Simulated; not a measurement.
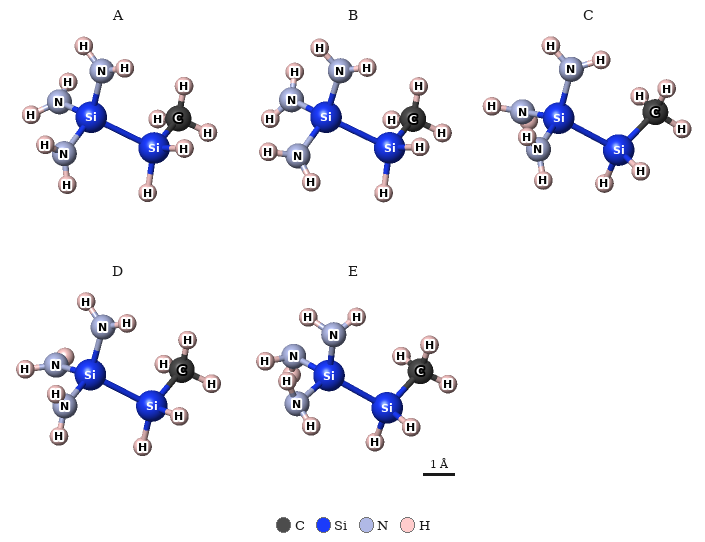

5 geometries from one relaxation of CH11N3Si2, in shuffled order. Style: ball-and-stick. Shown at a tilt.

The run was meant to prepare an end point of a later path (torsion) calculation, from a guessed geometry; whether the relaxed structure still is that end point isn't judged here.

Method: RKS PBE0/6-31G. Set-up: no spin polarisation; force threshold 0.015 eV/Å; at most 40 steps.

Order the frames from highest to lowest energy.

Answer. E, C, D, A, B. They are steps 0, 4, 10, 28, 34, at +297.0 kJ/mol, +27.2 kJ/mol, +8.11 kJ/mol, +5.71 kJ/mol relative to the last. Over 33 accepted moves (34 points after the start) the energy falls by 297.0 kJ/mol. The largest force component goes from 4.6 to 0.014 eV/Å. The line search rejected the trial step at point 26 of the run, counted from 0. The forces were under the threshold at step 18 (counted from 0), but the run went on from there. The atom that moves furthest after the best rigid fit is an H atom (1.54 Å). Largest moves by element: H 1.54 Å, C 0.39 Å, Si 0.36 Å, N 0.33 Å. Near-neighbour distances that change, for instance: N–Si 1.644 → 1.761 Å, N–Si 1.666 → 1.764 Å, C–Si 1.826 → 1.919 Å, Si–Si 2.292 → 2.367 Å. Among the angles between lasting bonds that change: N–Si–N 96.2° → 121.1°, Si–N–H 101.6° → 122.3°, Si–N–H 102.9° → 121.7°. Among other motions, groups turn about Si–Si by about 25°.

Cost: the PBE0/6-31G relaxation behind this (17 atoms in its input) needed 3.4 min (wall time) on one thread of Arm Neoverse V2. The command was `dft run input.yaml --threads 1 --pin off --max-ram 2048MiB --backend cpu --events-out ev --progress --plain --runs-dir out`. The host was shared with other jobs. The program was a development build.
